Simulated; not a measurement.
Molecular dynamics, with input and output: TiNH4OF3 (part 1 of 3)

System: TiNH4OF3.
Method: RKS B3LYP-D4/def2-SVP.

It belongs to a series of runs on one base structure; here: dynamics from the highest image of the converged band. Figures and captions count atoms from 1; the log counts them from 0 in places.

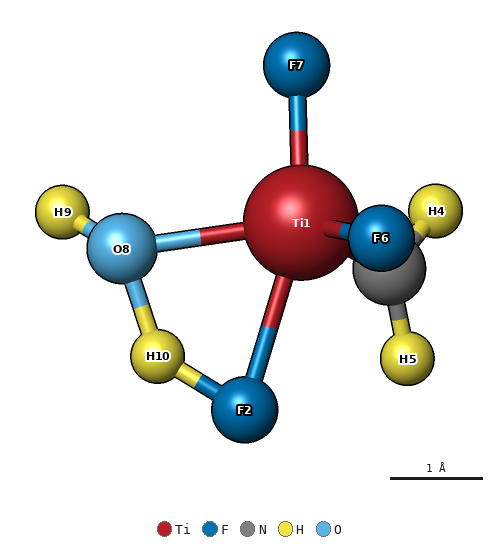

*The starting structure (ball-and-stick view, seen at a tilt; atoms are numbered from 1 in the order of the input). Sticks mark near contacts.*

Bond lengths as drawn: F–H 1.12 Å, F–Ti 1.74 to 2.14 Å, H–N 1.02 Å, H–O 0.96 to 1.24 Å, N–Ti 1.85 Å and O–Ti 1.97 Å.

Input file:
```yaml
crystal:
  periodic: [false, false, false]
  atoms:
    - { symbol: Ti, position_ang: [-0.343332, 0.222345, -0.408774] }
    - { symbol: F, position_ang: [-0.100647, 0.928986, 1.592838] }
    - { symbol: "N", position_ang: [1.420103, -0.310246, -0.273611] }
    - { symbol: H, position_ang: [1.926634, -0.858879, -0.965481] }
    - { symbol: H, position_ang: [2.025773, 0.062047, 0.455769] }
    - { symbol: F, position_ang: [-0.550971, 1.859681, -0.997693] }
    - { symbol: F, position_ang: [-0.813856, -0.797836, -1.742635] }
    - { symbol: O, position_ang: [-1.641894, -0.497971, 0.893011] }
    - { symbol: H, position_ang: [-1.901626, -1.418525, 1.020606] }
    - { symbol: H, position_ang: [-0.932982, 0.180696, 1.651269] }
basis:
  gaussian: { orbitals: def2-SVP }
hamiltonian:
  xc: b3lyp
  dispersion: d4
md:
  timestep: 0.5
  n_steps: 200
  ensemble: nve
  temperature: 100.0
  initial_velocities: maxwell_boltzmann
  seed: 10822
```

Machine: 4 threads of AMD EPYC (Zen 3), 189 GiB of memory available, shared host.

Run as:
```bash
dft run input.yaml --threads 4 --pin off --max-ram 5120MiB --backend cpu --events-out ev --progress --plain --runs-dir out
```

Output:
```
Engine: dft, x86_64-unknown-linux-gnu
Functional definition: B3LYP
  parameter a0 = 0.2
  parameter ax = 0.72
  parameter ac = 0.81
  exchange = (1 - a0 - ax)*slater_x + ax*b88_x + a0*exact_x
  correlation = (1 - ac)*vwn_rpa_c + ac*lyp_c
1340 factors; integrals over basis functions are off by at most 4.0e-4 eV
mean field evaluation 1: about -34845.4270 eV, gradient 9.7e1 eV
mean field evaluation 2: about -34488.4417 eV, gradient 4.3e2 eV
mean field evaluation 4: about -34861.6510 eV, gradient 2.5e1 eV
mean field evaluation 8: about -34862.9213 eV, gradient 1.6e-1 eV
mean field evaluation 16: about -34862.9633 eV, gradient 4.4e-4 eV
mean field -34862.96331087 eV, -1281.1902707092 hartree, gradient 7.1e-5 eV, S^2 0.000000; 0 other end points of the search recorded, 0 dependent functions left out
the calculation of the forces begins
reference -34862.96367804 eV, -1281.1902842026 hartree; 34, 34 occupied and 87, 87 virtual orbitals, 1340 factors
md step     0: t =     0.00 fs  T =   100.0 K  F+E_penalty+E_count = -34863.27794324 eV  E_kin = 0.103408 eV  conserved = -34863.17453524 eV  (33 SCF iters)
these checks for a lower state are left out or cut short: starts, cluster_reference, orbital_swaps, neighbouring_geometries, increment
1340 factors; integrals over basis functions are off by at most 4.1e-4 eV
mean field -34862.96230835 eV, -1281.1902338672 hartree, gradient 1.5e-5 eV, S^2 0.000000; 0 other end points of the search recorded, 0 dependent functions left out
the calculation of the forces begins
reference -34862.96267553 eV, -1281.1902473607 hartree; 34, 34 occupied and 87, 87 virtual orbitals, 1340 factors
md step     1: t =     0.50 fs  T =    99.1 K  F+E_penalty+E_count = -34863.27702137 eV  E_kin = 0.102501 eV  conserved = -34863.17452037 eV  (29 SCF iters, 3 dispersion substeps)
[... from here on the SCF iterations and repeated set-up lines of each step are left out, up to the last step ...]
md step     2: t =     1.00 fs  T =    96.7 K  F+E_penalty+E_count = -34863.27446171 eV  E_kin = 0.099978 eV  conserved = -34863.17448341 eV  (30 SCF iters, 3 dispersion substeps)
md step     3: t =     1.50 fs  T =    93.2 K  F+E_penalty+E_count = -34863.27083928 eV  E_kin = 0.096398 eV  conserved = -34863.17444099 eV  (29 SCF iters, 3 dispersion substeps)
md step     4: t =     2.00 fs  T =    89.4 K  F+E_penalty+E_count = -34863.26681713 eV  E_kin = 0.092407 eV  conserved = -34863.17441030 eV  (28 SCF iters, 3 dispersion substeps)
md step     5: t =     2.50 fs  T =    85.6 K  F+E_penalty+E_count = -34863.26287566 eV  E_kin = 0.088473 eV  conserved = -34863.17440238 eV  (28 SCF iters, 3 dispersion substeps)
md step     6: t =     3.00 fs  T =    81.9 K  F+E_penalty+E_count = -34863.25914446 eV  E_kin = 0.084728 eV  conserved = -34863.17441658 eV  (28 SCF iters, 3 dispersion substeps)
md step     7: t =     3.50 fs  T =    78.3 K  F+E_penalty+E_count = -34863.25540886 eV  E_kin = 0.080967 eV  conserved = -34863.17444187 eV  (29 SCF iters, 3 dispersion substeps)
md step     8: t =     4.00 fs  T =    74.3 K  F+E_penalty+E_count = -34863.25128322 eV  E_kin = 0.076822 eV  conserved = -34863.17446130 eV  (28 SCF iters, 3 dispersion substeps)
md step     9: t =     4.50 fs  T =    69.6 K  F+E_penalty+E_count = -34863.24647511 eV  E_kin = 0.072015 eV  conserved = -34863.17445981 eV  (29 SCF iters, 3 dispersion substeps)
md step    10: t =     5.00 fs  T =    64.4 K  F+E_penalty+E_count = -34863.24101641 eV  E_kin = 0.066584 eV  conserved = -34863.17443220 eV  (29 SCF iters, 3 dispersion substeps)
md step    11: t =     5.50 fs  T =    58.9 K  F+E_penalty+E_count = -34863.23534041 eV  E_kin = 0.060953 eV  conserved = -34863.17438721 eV  (29 SCF iters, 3 dispersion substeps)
md step    12: t =     6.00 fs  T =    54.0 K  F+E_penalty+E_count = -34863.23014751 eV  E_kin = 0.055804 eV  conserved = -34863.17434366 eV  (29 SCF iters, 3 dispersion substeps)
md step    13: t =     6.50 fs  T =    50.1 K  F+E_penalty+E_count = -34863.22611389 eV  E_kin = 0.051793 eV  conserved = -34863.17432108 eV  (29 SCF iters, 3 dispersion substeps)
md step    14: t =     7.00 fs  T =    47.6 K  F+E_penalty+E_count = -34863.22359174 eV  E_kin = 0.049263 eV  conserved = -34863.17432875 eV  (29 SCF iters, 3 dispersion substeps)
md step    15: t =     7.50 fs  T =    46.5 K  F+E_penalty+E_count = -34863.22246630 eV  E_kin = 0.048106 eV  conserved = -34863.17436069 eV  (29 SCF iters, 3 dispersion substeps)
md step    16: t =     8.00 fs  T =    46.3 K  F+E_penalty+E_count = -34863.22224662 eV  E_kin = 0.047847 eV  conserved = -34863.17439973 eV  (29 SCF iters, 3 dispersion substeps)
md step    17: t =     8.50 fs  T =    46.3 K  F+E_penalty+E_count = -34863.22232886 eV  E_kin = 0.047902 eV  conserved = -34863.17442732 eV  (29 SCF iters, 3 dispersion substeps)
md step    18: t =     9.00 fs  T =    46.3 K  F+E_penalty+E_count = -34863.22228295 eV  E_kin = 0.047850 eV  conserved = -34863.17443308 eV  (29 SCF iters, 3 dispersion substeps)
md step    19: t =     9.50 fs  T =    46.0 K  F+E_penalty+E_count = -34863.22201893 eV  E_kin = 0.047601 eV  conserved = -34863.17441776 eV  (29 SCF iters, 3 dispersion substeps)
md step    20: t =    10.00 fs  T =    45.8 K  F+E_penalty+E_count = -34863.22177449 eV  E_kin = 0.047382 eV  conserved = -34863.17439211 eV  (29 SCF iters, 3 dispersion substeps)
md step    21: t =    10.50 fs  T =    46.0 K  F+E_penalty+E_count = -34863.22194908 eV  E_kin = 0.047578 eV  conserved = -34863.17437097 eV  (29 SCF iters, 3 dispersion substeps)
md step    22: t =    11.00 fs  T =    46.9 K  F+E_penalty+E_count = -34863.22287174 eV  E_kin = 0.048505 eV  conserved = -34863.17436690 eV  (32 SCF iters, 3 dispersion substeps)
md step    23: t =    11.50 fs  T =    48.6 K  F+E_penalty+E_count = -34863.22460364 eV  E_kin = 0.050219 eV  conserved = -34863.17438495 eV  (29 SCF iters, 3 dispersion substeps)
md step    24: t =    12.00 fs  T =    50.7 K  F+E_penalty+E_count = -34863.22685990 eV  E_kin = 0.052440 eV  conserved = -34863.17442006 eV  (29 SCF iters, 3 dispersion substeps)
md step    25: t =    12.50 fs  T =    52.8 K  F+E_penalty+E_count = -34863.22909044 eV  E_kin = 0.054632 eV  conserved = -34863.17445850 eV  (29 SCF iters, 3 dispersion substeps)
md step    26: t =    13.00 fs  T =    54.4 K  F+E_penalty+E_count = -34863.23069499 eV  E_kin = 0.056211 eV  conserved = -34863.17448370 eV  (29 SCF iters, 3 dispersion substeps)
md step    27: t =    13.50 fs  T =    54.9 K  F+E_penalty+E_count = -34863.23127972 eV  E_kin = 0.056795 eV  conserved = -34863.17448450 eV  (29 SCF iters, 3 dispersion substeps)
md step    28: t =    14.00 fs  T =    54.5 K  F+E_penalty+E_count = -34863.23082764 eV  E_kin = 0.056366 eV  conserved = -34863.17446162 eV  (29 SCF iters, 3 dispersion substeps)
md step    29: t =    14.50 fs  T =    53.4 K  F+E_penalty+E_count = -34863.22968469 eV  E_kin = 0.055256 eV  conserved = -34863.17442843 eV  (29 SCF iters, 3 dispersion substeps)
md step    30: t =    15.00 fs  T =    52.2 K  F+E_penalty+E_count = -34863.22835677 eV  E_kin = 0.053954 eV  conserved = -34863.17440309 eV  (30 SCF iters, 3 dispersion substeps)
md step    31: t =    15.50 fs  T =    51.1 K  F+E_penalty+E_count = -34863.22723150 eV  E_kin = 0.052833 eV  conserved = -34863.17439803 eV  (29 SCF iters, 3 dispersion substeps)
md step    32: t =    16.00 fs  T =    50.3 K  F+E_penalty+E_count = -34863.22638729 eV  E_kin = 0.051974 eV  conserved = -34863.17441283 eV  (28 SCF iters, 3 dispersion substeps)
md step    33: t =    16.50 fs  T =    49.5 K  F+E_penalty+E_count = -34863.22559819 eV  E_kin = 0.051163 eV  conserved = -34863.17443551 eV  (28 SCF iters, 3 dispersion substeps)
md step    34: t =    17.00 fs  T =    48.4 K  F+E_penalty+E_count = -34863.22451568 eV  E_kin = 0.050065 eV  conserved = -34863.17445062 eV  (27 SCF iters, 3 dispersion substeps)
md step    35: t =    17.50 fs  T =    46.9 K  F+E_penalty+E_count = -34863.22290550 eV  E_kin = 0.048457 eV  conserved = -34863.17444834 eV  (28 SCF iters, 3 dispersion substeps)
md step    36: t =    18.00 fs  T =    44.8 K  F+E_penalty+E_count = -34863.22080417 eV  E_kin = 0.046376 eV  conserved = -34863.17442777 eV  (28 SCF iters, 3 dispersion substeps)
md step    37: t =    18.50 fs  T =    42.7 K  F+E_penalty+E_count = -34863.21853178 eV  E_kin = 0.044135 eV  conserved = -34863.17439682 eV  (29 SCF iters, 3 dispersion substeps)
md step    38: t =    19.00 fs  T =    40.8 K  F+E_penalty+E_count = -34863.21657277 eV  E_kin = 0.042206 eV  conserved = -34863.17436711 eV  (29 SCF iters, 3 dispersion substeps)
md step    39: t =    19.50 fs  T =    39.7 K  F+E_penalty+E_count = -34863.21539373 eV  E_kin = 0.041044 eV  conserved = -34863.17434941 eV  (29 SCF iters, 3 dispersion substeps)
md step    40: t =    20.00 fs  T =    39.6 K  F+E_penalty+E_count = -34863.21527327 eV  E_kin = 0.040924 eV  conserved = -34863.17434976 eV  (29 SCF iters, 3 dispersion substeps)
md step    41: t =    20.50 fs  T =    40.5 K  F+E_penalty+E_count = -34863.21620709 eV  E_kin = 0.041840 eV  conserved = -34863.17436718 eV  (29 SCF iters, 3 dispersion substeps)
md step    42: t =    21.00 fs  T =    42.1 K  F+E_penalty+E_count = -34863.21792495 eV  E_kin = 0.043531 eV  conserved = -34863.17439359 eV  (29 SCF iters, 3 dispersion substeps)
md step    43: t =    21.50 fs  T =    44.1 K  F+E_penalty+E_count = -34863.22001823 eV  E_kin = 0.045601 eV  conserved = -34863.17441693 eV  (29 SCF iters, 3 dispersion substeps)
md step    44: t =    22.00 fs  T =    46.1 K  F+E_penalty+E_count = -34863.22212725 eV  E_kin = 0.047700 eV  conserved = -34863.17442698 eV  (29 SCF iters, 3 dispersion substeps)
md step    45: t =    22.50 fs  T =    48.0 K  F+E_penalty+E_count = -34863.22409700 eV  E_kin = 0.049675 eV  conserved = -34863.17442194 eV  (33 SCF iters, 3 dispersion substeps)
md step    46: t =    23.00 fs  T =    49.9 K  F+E_penalty+E_count = -34863.22600736 eV  E_kin = 0.051599 eV  conserved = -34863.17440884 eV  (29 SCF iters, 3 dispersion substeps)
md step    47: t =    23.50 fs  T =    51.9 K  F+E_penalty+E_count = -34863.22805530 eV  E_kin = 0.053654 eV  conserved = -34863.17440105 eV  (29 SCF iters, 3 dispersion substeps)
md step    48: t =    24.00 fs  T =    54.1 K  F+E_penalty+E_count = -34863.23035376 eV  E_kin = 0.055945 eV  conserved = -34863.17440866 eV  (29 SCF iters, 3 dispersion substeps)
md step    49: t =    24.50 fs  T =    56.4 K  F+E_penalty+E_count = -34863.23278402 eV  E_kin = 0.058353 eV  conserved = -34863.17443105 eV  (29 SCF iters, 3 dispersion substeps)
md step    50: t =    25.00 fs  T =    58.6 K  F+E_penalty+E_count = -34863.23500486 eV  E_kin = 0.060547 eV  conserved = -34863.17445747 eV  (29 SCF iters, 3 dispersion substeps)
md step    51: t =    25.50 fs  T =    60.1 K  F+E_penalty+E_count = -34863.23661125 eV  E_kin = 0.062136 eV  conserved = -34863.17447487 eV  (30 SCF iters, 3 dispersion substeps)
md step    52: t =    26.00 fs  T =    60.8 K  F+E_penalty+E_count = -34863.23733491 eV  E_kin = 0.062860 eV  conserved = -34863.17447540 eV  (29 SCF iters, 3 dispersion substeps)
md step    53: t =    26.50 fs  T =    60.6 K  F+E_penalty+E_count = -34863.23716595 eV  E_kin = 0.062706 eV  conserved = -34863.17446027 eV  (29 SCF iters, 3 dispersion substeps)
md step    54: t =    27.00 fs  T =    59.9 K  F+E_penalty+E_count = -34863.23633679 eV  E_kin = 0.061899 eV  conserved = -34863.17443786 eV  (29 SCF iters, 3 dispersion substeps)
md step    55: t =    27.50 fs  T =    58.8 K  F+E_penalty+E_count = -34863.23519439 eV  E_kin = 0.060776 eV  conserved = -34863.17441879 eV  (30 SCF iters, 3 dispersion substeps)
md step    56: t =    28.00 fs  T =    57.7 K  F+E_penalty+E_count = -34863.23403517 eV  E_kin = 0.059624 eV  conserved = -34863.17441102 eV  (29 SCF iters, 3 dispersion substeps)
md step    57: t =    28.50 fs  T =    56.6 K  F+E_penalty+E_count = -34863.23297862 eV  E_kin = 0.058561 eV  conserved = -34863.17441712 eV  (28 SCF iters, 3 dispersion substeps)
md step    58: t =    29.00 fs  T =    55.6 K  F+E_penalty+E_count = -34863.23192620 eV  E_kin = 0.057493 eV  conserved = -34863.17443368 eV  (28 SCF iters, 3 dispersion substeps)
md step    59: t =    29.50 fs  T =    54.3 K  F+E_penalty+E_count = -34863.23061697 eV  E_kin = 0.056165 eV  conserved = -34863.17445238 eV  (28 SCF iters, 3 dispersion substeps)
md step    60: t =    30.00 fs  T =    52.5 K  F+E_penalty+E_count = -34863.22875896 eV  E_kin = 0.054296 eV  conserved = -34863.17446329 eV  (29 SCF iters, 3 dispersion substeps)
md step    61: t =    30.50 fs  T =    50.0 K  F+E_penalty+E_count = -34863.22618428 eV  E_kin = 0.051725 eV  conserved = -34863.17445937 eV  (29 SCF iters, 3 dispersion substeps)
md step    62: t =    31.00 fs  T =    46.9 K  F+E_penalty+E_count = -34863.22295652 eV  E_kin = 0.048516 eV  conserved = -34863.17444072 eV  (29 SCF iters, 3 dispersion substeps)
md step    63: t =    31.50 fs  T =    43.5 K  F+E_penalty+E_count = -34863.21936624 eV  E_kin = 0.044951 eV  conserved = -34863.17441567 eV  (30 SCF iters, 3 dispersion substeps)
md step    64: t =    32.00 fs  T =    40.0 K  F+E_penalty+E_count = -34863.21580099 eV  E_kin = 0.041404 eV  conserved = -34863.17439663 eV  (29 SCF iters, 3 dispersion substeps)
md step    65: t =    32.50 fs  T =    36.9 K  F+E_penalty+E_count = -34863.21255587 eV  E_kin = 0.038164 eV  conserved = -34863.17439225 eV  (30 SCF iters, 3 dispersion substeps)
md step    66: t =    33.00 fs  T =    34.1 K  F+E_penalty+E_count = -34863.20970219 eV  E_kin = 0.035301 eV  conserved = -34863.17440146 eV  (29 SCF iters, 3 dispersion substeps)
md step    67: t =    33.50 fs  T =    31.6 K  F+E_penalty+E_count = -34863.20710399 eV  E_kin = 0.032690 eV  conserved = -34863.17441402 eV  (29 SCF iters, 3 dispersion substeps)
md step    68: t =    34.00 fs  T =    29.2 K  F+E_penalty+E_count = -34863.20457237 eV  E_kin = 0.030155 eV  conserved = -34863.17441766 eV  (33 SCF iters, 3 dispersion substeps)
md step    69: t =    34.50 fs  T =    26.7 K  F+E_penalty+E_count = -34863.20205246 eV  E_kin = 0.027646 eV  conserved = -34863.17440604 eV  (29 SCF iters, 3 dispersion substeps)
md step    70: t =    35.00 fs  T =    24.5 K  F+E_penalty+E_count = -34863.19972194 eV  E_kin = 0.025340 eV  conserved = -34863.17438233 eV  (30 SCF iters, 3 dispersion substeps)
md step    71: t =    35.50 fs  T =    22.8 K  F+E_penalty+E_count = -34863.19794529 eV  E_kin = 0.023588 eV  conserved = -34863.17435744 eV  (29 SCF iters, 3 dispersion substeps)
md step    72: t =    36.00 fs  T =    22.0 K  F+E_penalty+E_count = -34863.19711303 eV  E_kin = 0.022771 eV  conserved = -34863.17434213 eV  (30 SCF iters, 3 dispersion substeps)
md step    73: t =    36.50 fs  T =    22.4 K  F+E_penalty+E_count = -34863.19746079 eV  E_kin = 0.023116 eV  conserved = -34863.17434475 eV  (30 SCF iters, 3 dispersion substeps)
md step    74: t =    37.00 fs  T =    23.8 K  F+E_penalty+E_count = -34863.19894485 eV  E_kin = 0.024579 eV  conserved = -34863.17436577 eV  (29 SCF iters, 3 dispersion substeps)
md step    75: t =    37.50 fs  T =    26.0 K  F+E_penalty+E_count = -34863.20123394 eV  E_kin = 0.026836 eV  conserved = -34863.17439793 eV  (30 SCF iters, 3 dispersion substeps)
md step    76: t =    38.00 fs  T =    28.4 K  F+E_penalty+E_count = -34863.20381926 eV  E_kin = 0.029389 eV  conserved = -34863.17443038 eV  (30 SCF iters, 3 dispersion substeps)
md step    77: t =    38.50 fs  T =    30.7 K  F+E_penalty+E_count = -34863.20619599 eV  E_kin = 0.031745 eV  conserved = -34863.17445069 eV  (30 SCF iters, 3 dispersion substeps)
md step    78: t =    39.00 fs  T =    32.5 K  F+E_penalty+E_count = -34863.20805172 eV  E_kin = 0.033600 eV  conserved = -34863.17445190 eV  (30 SCF iters, 3 dispersion substeps)
md step    79: t =    39.50 fs  T =    33.8 K  F+E_penalty+E_count = -34863.20937216 eV  E_kin = 0.034936 eV  conserved = -34863.17443609 eV  (30 SCF iters, 3 dispersion substeps)
md step    80: t =    40.00 fs  T =    34.8 K  F+E_penalty+E_count = -34863.21040610 eV  E_kin = 0.035992 eV  conserved = -34863.17441440 eV  (30 SCF iters, 3 dispersion substeps)
md step    81: t =    40.50 fs  T =    35.9 K  F+E_penalty+E_count = -34863.21149132 eV  E_kin = 0.037090 eV  conserved = -34863.17440176 eV  (30 SCF iters, 3 dispersion substeps)
md step    82: t =    41.00 fs  T =    37.2 K  F+E_penalty+E_count = -34863.21282529 eV  E_kin = 0.038417 eV  conserved = -34863.17440807 eV  (30 SCF iters, 3 dispersion substeps)
md step    83: t =    41.50 fs  T =    38.6 K  F+E_penalty+E_count = -34863.21431492 eV  E_kin = 0.039883 eV  conserved = -34863.17443146 eV  (30 SCF iters, 3 dispersion substeps)
md step    84: t =    42.00 fs  T =    39.8 K  F+E_penalty+E_count = -34863.21560536 eV  E_kin = 0.041146 eV  conserved = -34863.17445890 eV  (30 SCF iters, 3 dispersion substeps)
md step    85: t =    42.50 fs  T =    40.4 K  F+E_penalty+E_count = -34863.21627925 eV  E_kin = 0.041805 eV  conserved = -34863.17447450 eV  (30 SCF iters, 3 dispersion substeps)
md step    86: t =    43.00 fs  T =    40.3 K  F+E_penalty+E_count = -34863.21610498 eV  E_kin = 0.041638 eV  conserved = -34863.17446720 eV  (30 SCF iters, 3 dispersion substeps)
md step    87: t =    43.50 fs  T =    39.4 K  F+E_penalty+E_count = -34863.21519419 eV  E_kin = 0.040755 eV  conserved = -34863.17443931 eV  (31 SCF iters, 3 dispersion substeps)
md step    88: t =    44.00 fs  T =    38.3 K  F+E_penalty+E_count = -34863.21397543 eV  E_kin = 0.039573 eV  conserved = -34863.17440260 eV  (31 SCF iters, 3 dispersion substeps)
md step    89: t =    44.50 fs  T =    37.4 K  F+E_penalty+E_count = -34863.21301395 eV  E_kin = 0.038641 eV  conserved = -34863.17437274 eV  (30 SCF iters, 3 dispersion substeps)
md step    90: t =    45.00 fs  T =    37.1 K  F+E_penalty+E_count = -34863.21276896 eV  E_kin = 0.038407 eV  conserved = -34863.17436200 eV  (29 SCF iters, 3 dispersion substeps)
md step    91: t =    45.50 fs  T =    37.7 K  F+E_penalty+E_count = -34863.21340158 eV  E_kin = 0.039027 eV  conserved = -34863.17437434 eV  (33 SCF iters, 3 dispersion substeps)
md step    92: t =    46.00 fs  T =    39.0 K  F+E_penalty+E_count = -34863.21471319 eV  E_kin = 0.040310 eV  conserved = -34863.17440330 eV  (29 SCF iters, 3 dispersion substeps)
md step    93: t =    46.50 fs  T =    40.4 K  F+E_penalty+E_count = -34863.21624240 eV  E_kin = 0.041806 eV  conserved = -34863.17443617 eV  (30 SCF iters, 3 dispersion substeps)
md step    94: t =    47.00 fs  T =    41.6 K  F+E_penalty+E_count = -34863.21747714 eV  E_kin = 0.043021 eV  conserved = -34863.17445660 eV  (31 SCF iters, 3 dispersion substeps)
md step    95: t =    47.50 fs  T =    42.2 K  F+E_penalty+E_count = -34863.21810338 eV  E_kin = 0.043650 eV  conserved = -34863.17445380 eV  (30 SCF iters, 3 dispersion substeps)
md step    96: t =    48.00 fs  T =    42.3 K  F+E_penalty+E_count = -34863.21816953 eV  E_kin = 0.043741 eV  conserved = -34863.17442816 eV  (30 SCF iters, 3 dispersion substeps)
md step    97: t =    48.50 fs  T =    42.2 K  F+E_penalty+E_count = -34863.21807639 eV  E_kin = 0.043684 eV  conserved = -34863.17439244 eV  (29 SCF iters, 3 dispersion substeps)
md step    98: t =    49.00 fs  T =    42.6 K  F+E_penalty+E_count = -34863.21837794 eV  E_kin = 0.044012 eV  conserved = -34863.17436586 eV  (29 SCF iters, 3 dispersion substeps)
md step    99: t =    49.50 fs  T =    43.6 K  F+E_penalty+E_count = -34863.21948585 eV  E_kin = 0.045123 eV  conserved = -34863.17436331 eV  (29 SCF iters, 3 dispersion substeps)
md step   100: t =    50.00 fs  T =    45.5 K  F+E_penalty+E_count = -34863.22144296 eV  E_kin = 0.047057 eV  conserved = -34863.17438621 eV  (29 SCF iters, 3 dispersion substeps)
md step   101: t =    50.50 fs  T =    47.8 K  F+E_penalty+E_count = -34863.22390135 eV  E_kin = 0.049480 eV  conserved = -34863.17442165 eV  (29 SCF iters, 3 dispersion substeps)
```
